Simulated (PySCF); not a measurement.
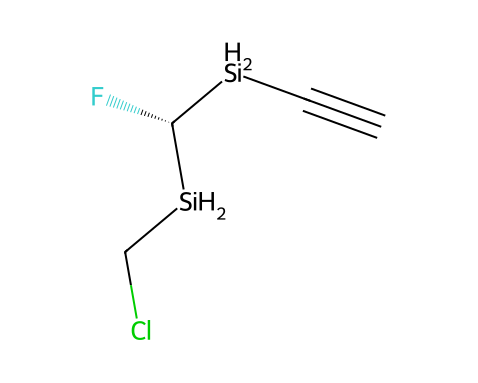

Skeletal drawing of a molecule.

Give its SMILES.

Answer. C#C[SiH2][C@@H](F)[SiH2]CCl

Give the formula, hydrogens included.

Answer. C4H8ClFSi2.

An optimisation with GFN2-xTB gave a structure of which point group?

Answer. C1.

The parts below concern this one geometry. Atoms keep their numbers from picture to picture. The computed structure is the end point of a GFN2-xTB optimisation. No frequency run is at hand to confirm it as a minimum.

**Shape**

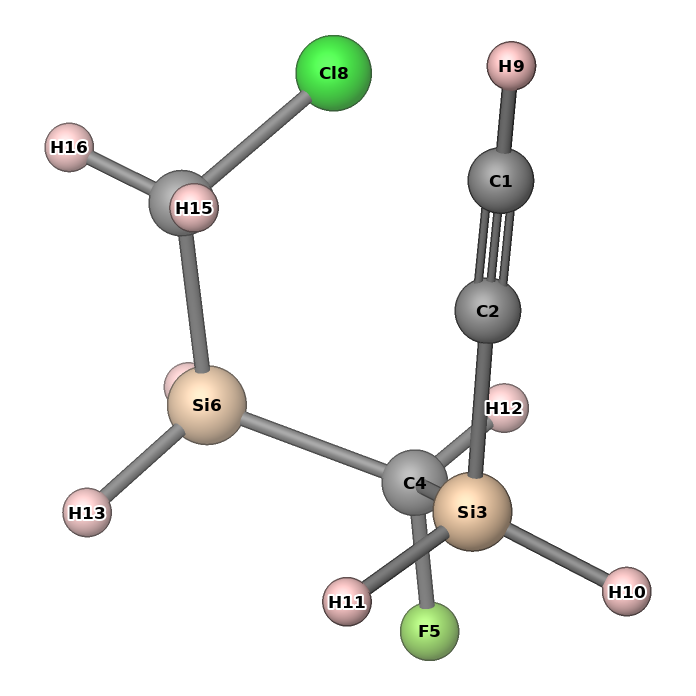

C4 lies behind Si3. The molecule seen a little off the Si3–C4 bond, Si3 in front. Atoms fade into the background with distance from the viewer. No frequency run is at hand to confirm it as a minimum.

What is the torsion angle C2–Si3–C4–Si6? The sign is positive where the front bond must turn clockwise to cover the back bond.

Answer. −69°, synclinal (gauche). The bonds about Si3–C4 are staggered.

**Dipole moment**

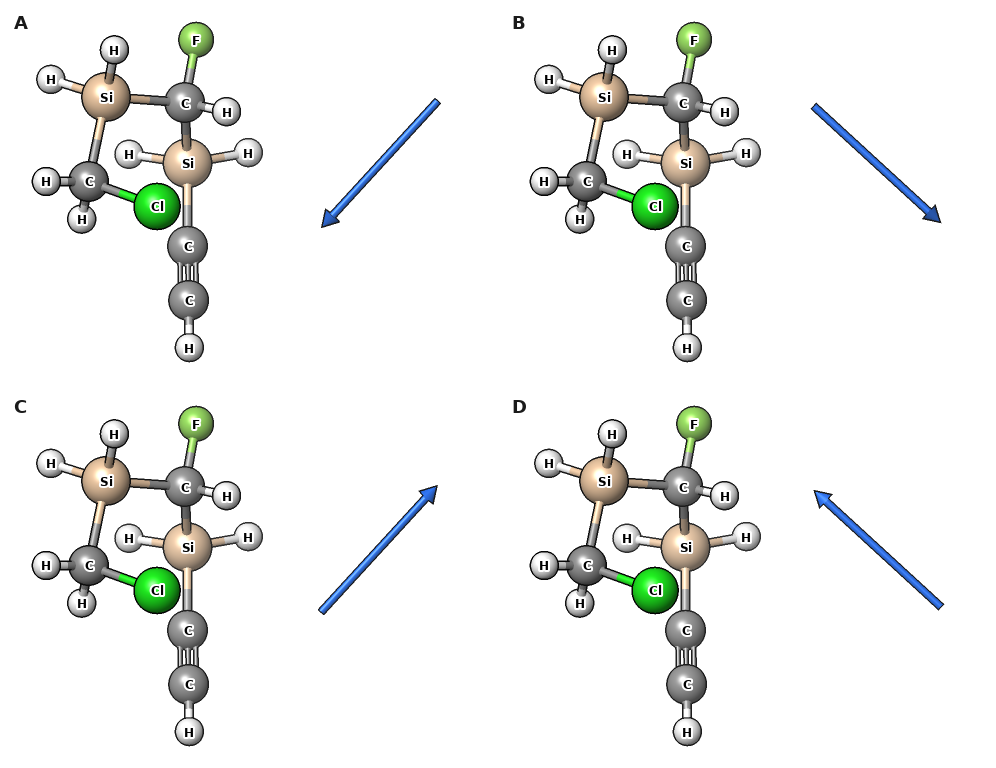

The same molecule four times, each with an arrow. No frequency run is at hand to confirm it as a minimum. Properties computed with B3LYP/def2-SVPD, gas phase (PySCF 2.14.0).

Which arrow points along the dipole moment, from the negative to the positive end?

Answer. A. The dipole moment is 1.96 D.

**Excitation**

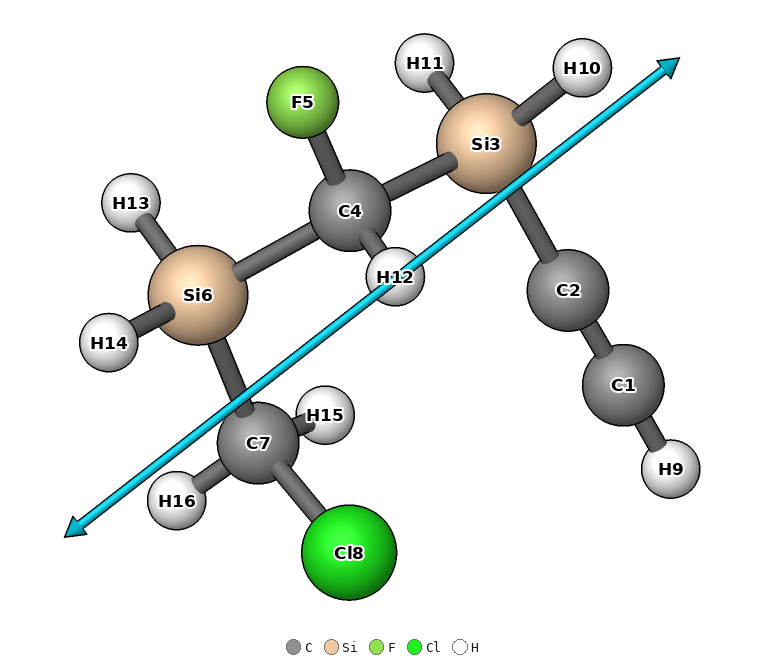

The double arrow shows the direction of the transition dipole to excited singlet state 5 (its length means nothing). No frequency run is at hand to confirm it as a minimum. Level of theory: TDDFT B3LYP/def2-SVPD, vertical, gas phase, core orbitals frozen in the response (PySCF 2.14.0).

Where does the transition lie, and how strong is it?

Answer. 6.51 eV (190 nm), oscillator strength 0.020, of mixed character, with the largest part HOMO → LUMO+2 (weight 0.30); transition dipole 0.89 D.

**Polarisability**

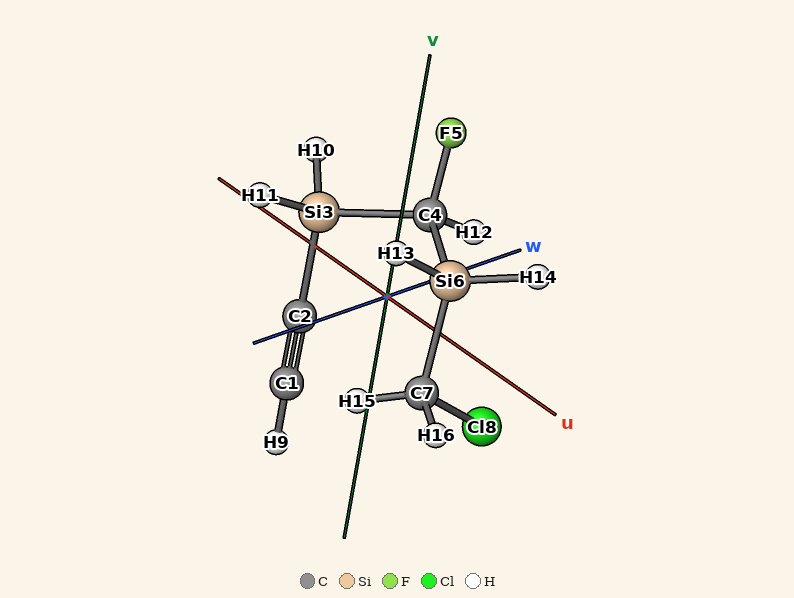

The lines u, v and w are the principal axes of the static dipole polarisability. No frequency run is at hand to confirm it as a minimum. Computed with B3LYP/def2-SVPD (PySCF 2.14.0).

Along which axis is the molecule most polarisable, and along which least?

Answer. Most along v (nearly parallel to the C1–C2 bond), least along w.

Give the three principal values.

Answer. u 112.1, v 127.5, w 93.8 bohr³; mean 111.2, anisotropy 29.2 bohr³.

The geometry is semi-empirical. Around Si such bond lengths and angles can be off by a tenth of an ångström or more and by several degrees, and values that hang on the shape move with them.

Timing: the TDDFT B3LYP/def2-SVPD run behind this (16 atoms in its input) took 1.7 min (wall time) on one thread of Arm Neoverse N1, with a peak memory of 0.98 GiB. The host was shared, so the time is rough.
